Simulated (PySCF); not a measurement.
## Electronic structure of C$_{6}$H$_{10}$OS in real space

| atom | x (Å) | y (Å) | z (Å) |
| --- | --- | --- | --- |
| O | -0.5497 | -0.1270 | 2.6727 |
| S | 0.3289 | 0.5221 | 1.7018 |
| C | 0.8888 | -0.7424 | 0.4637 |
| C | -0.4162 | -1.3984 | 0.0458 |
| C | -1.4346 | -0.2526 | -0.1072 |
| C | -0.6796 | 1.0227 | 0.2264 |
| C | 0.4132 | 1.2990 | -0.7924 |
| C | 1.4337 | 0.1517 | -0.6375 |
| H | 1.6193 | -1.4360 | 0.8738 |
| H | -0.2897 | -1.9608 | -0.8810 |
| H | -0.7402 | -2.0906 | 0.8233 |
| H | -2.2570 | -0.3822 | 0.5965 |
| H | -1.8509 | -0.2065 | -1.1150 |
| H | -1.3232 | 1.8757 | 0.4288 |
| H | 0.8819 | 2.2626 | -0.5886 |
| H | 0.0005 | 1.3361 | -1.8018 |
| H | 2.4126 | 0.5412 | -0.3546 |
| H | 1.5535 | -0.4081 | -1.5664 |

Geometry: GFN2-xTB.

Level of theory: PBE0/pcSseg-1, SCF density, gas phase, non-relativistic in PySCF.

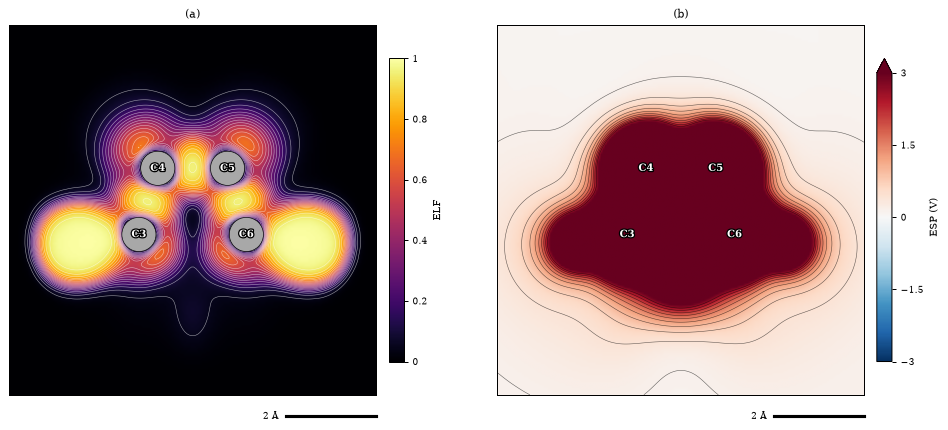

Figure 1. (a) electron localisation function; (b) electrostatic potential on the plane of atoms C3, C4 and C5. Grey discs cover the atomic cores in the ELF map.

Question: Describe what can be read from this map.

Answer: The section cuts through C sites.
C–C (1.52 Å): the ELF peaks at about 0.95 between the atoms; a shared electron pair.
The potential has no marked negative region in this plane.

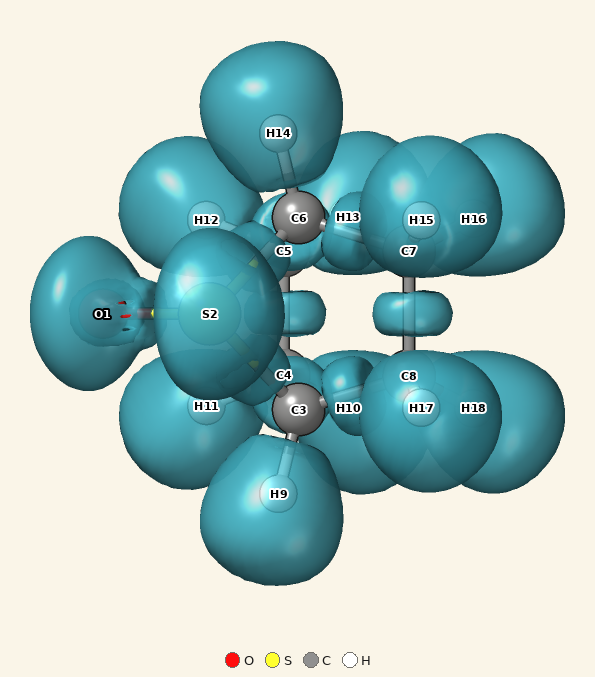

Figure 2. Isosurface of the electron localisation function at 0.75 (cyan), seen at an oblique angle. Core shells and regions of very low density are left out.

Question: Where are the electrons localised?

Answer: At this value the surface marks out six regions between bonded C–C atoms (shared pairs), ten regions around hydrogen nuclei, one region on O in which the atom's valence shell and bonds are merged and one region on S in which the atom's valence shell and bonds are merged. Along the contacts the grid gives the following. S–O (1.46 Å): the ELF peaks at about 0.80 between the atoms, as expected for a polar covalent bond.

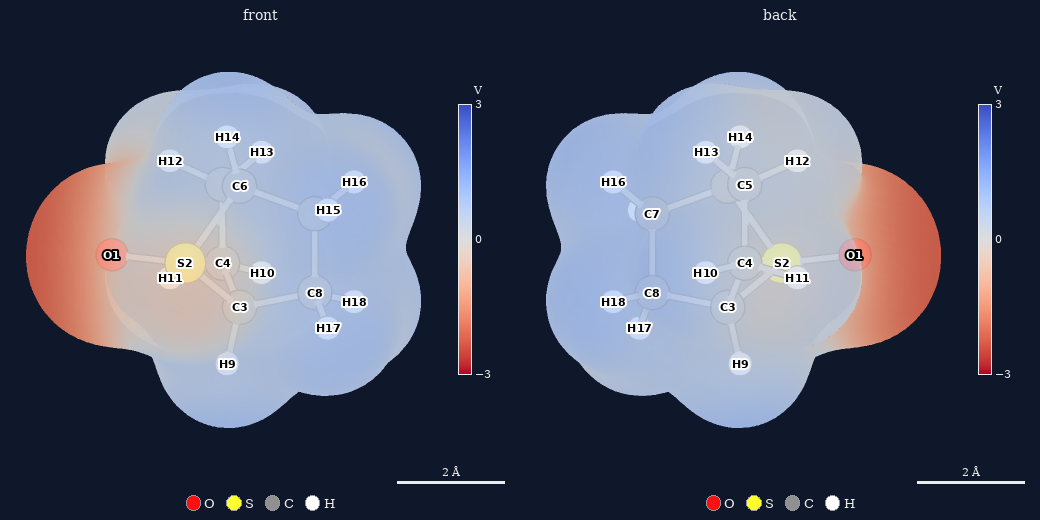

Figure 3. The molecular electrostatic potential painted on the density surface at 0.002 e/bohr³, seen from the front and from behind; the colour scale runs from red (negative) to blue (positive).

Question: Describe the electrostatic potential map.

Answer: The most negative region (about −2.2 V, or −51 kcal/mol for a unit charge) lies over O1, the most positive (about +1.0 V, or +23 kcal/mol for a unit charge) over H9, H14, H16 and H18. O1 is a likely acceptor of a hydrogen bond.

Cost: the PBE0/pcSseg-1 NMR shielding run behind this (18 atoms in its input) took 27 s of wall time on one thread of Intel Xeon 6975P-C, with a peak memory of 0.87 GiB. The host was shared with other jobs, which can slow a run.
